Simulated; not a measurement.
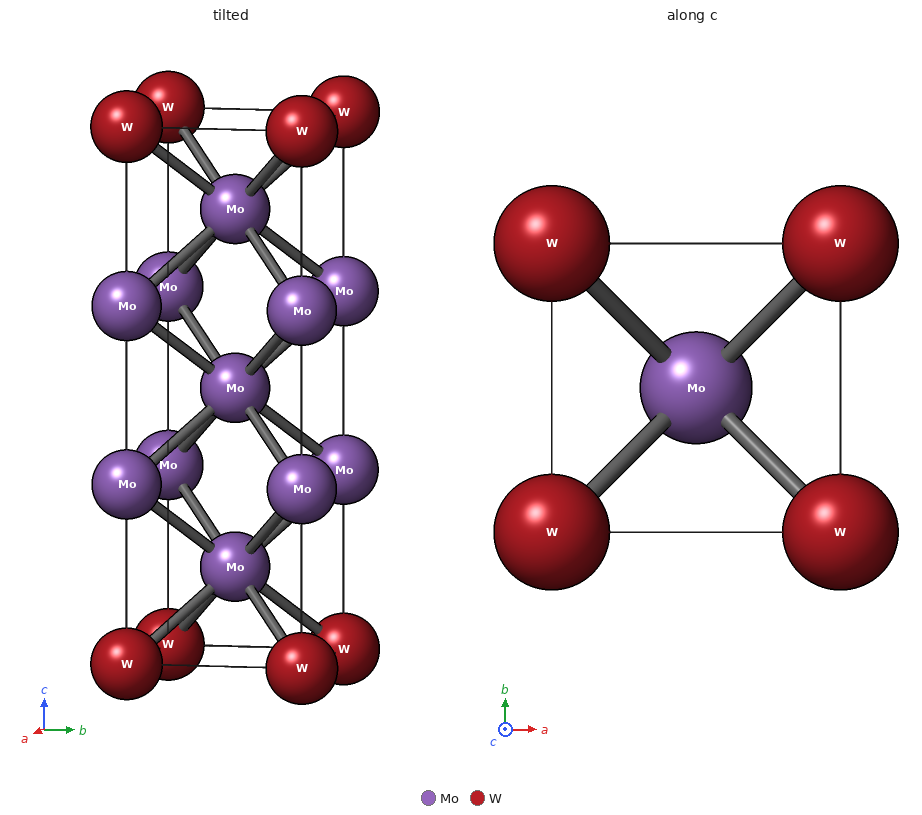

The image is a ball-and-stick drawing of a crystal, viewed slightly off an axis and along the c axis. Atoms at the boundary of the conventional unit cell (the box) are drawn once for each face, edge or corner they touch.

Mo$_{5}$W, space group P4/mmm (No. 123), a = 3.164 Å, b = 3.164 Å, c = 9.495 Å, α = 90.00°, β = 90.00°, γ = 90.00°. The structure was taken from a structure type filled with these elements by a generator (whether the compound takes this form wasn't checked). Earlier steps of the study, as a rule a relaxation of our own, may have changed the cell and positions, so they can lie some per cent off the listed ones. It was run through an electronic-structure code as a DFT input.

This one geometry was computed with an electronic-structure code (DFT, plane waves, PAW) at three levels of theory: r2SCAN, PBE and LDA.

**Which level gives the highest pressure at this volume, and what does that say about its equilibrium volume?**

Highest: PBE (0.0 GPa), which points to the largest equilibrium volume. Lowest, with the smallest volume: LDA (-12.8 GPa). Levels within 0.5 GPa of each other can't be told apart.

**How does the band gap change with the level of theory?**

All levels give a metal.

**Collect the results in a table.**

| level | cutoff (eV) | k-mesh of the run's cell | gap (eV) | pressure (GPa) |
| --- | --- | --- | --- | --- |
| r2SCAN | 500 | 12×12×4 | metal | -2.9 |
| PBE | 420 | 12×12×4 | metal | 0.0 |
| LDA | 420 | 12×12×4 | metal | -12.8 |

Gaps are taken on the k-mesh, the band path or extra points of each run.

Wall time of the runs with 6 atoms in the input: PBE single point, 16 s; LDA single point, 17 s; r2SCAN single point, 24 s. They ran on 4 threads of Intel Xeon 6975P-C (Granite Rapids). Launch command: `dft run input.yaml --threads 4 --pin off --max-ram 8192MiB --backend cpu --events-out ev --progress --plain --runs-dir out`. This isn't a like-for-like benchmark. The hosts were shared, and the program was a development build.
